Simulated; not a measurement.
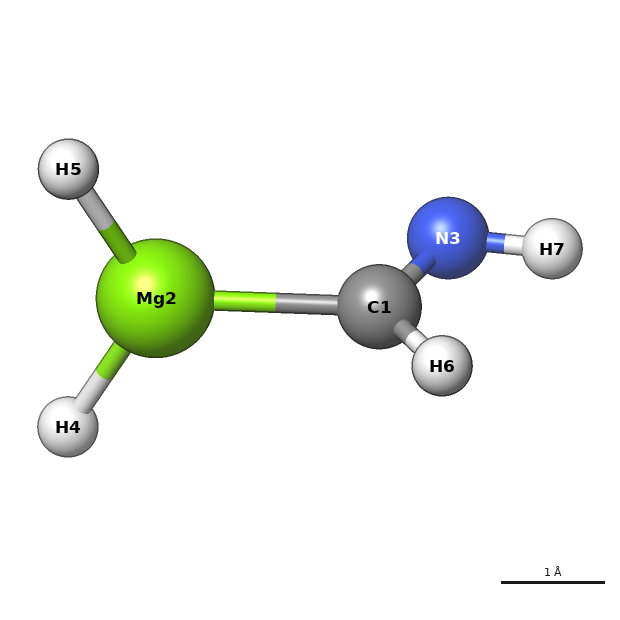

The view is orthographic, and the bar gives the scale. State: charge −1, singlet. The geometry was computed by an optimisation with PBE0-D4/def2-TZVPD. No frequency run is at hand to confirm it as a minimum.

Give an XYZ file in the frame of the picture: x to the right, y up, z towards the viewer, origin at the mean of the atomic positions.

```xyz
7
CH4MgN
C    0.76  -0.13   0.17
Mg  -1.43  -0.05   0.07
N    1.43   0.54  -0.70
H   -2.29  -1.31  -0.89
H   -2.29   1.22   1.02
H    1.37  -0.71   0.91
H    2.45   0.44  -0.57
```

The PBE0-D4/def2-TZVPD run behind this (7 atoms in its input) took 11 s (wall time) on 2 threads of Arm Neoverse V1. The host was shared, so the time is rough. The program was a development build.
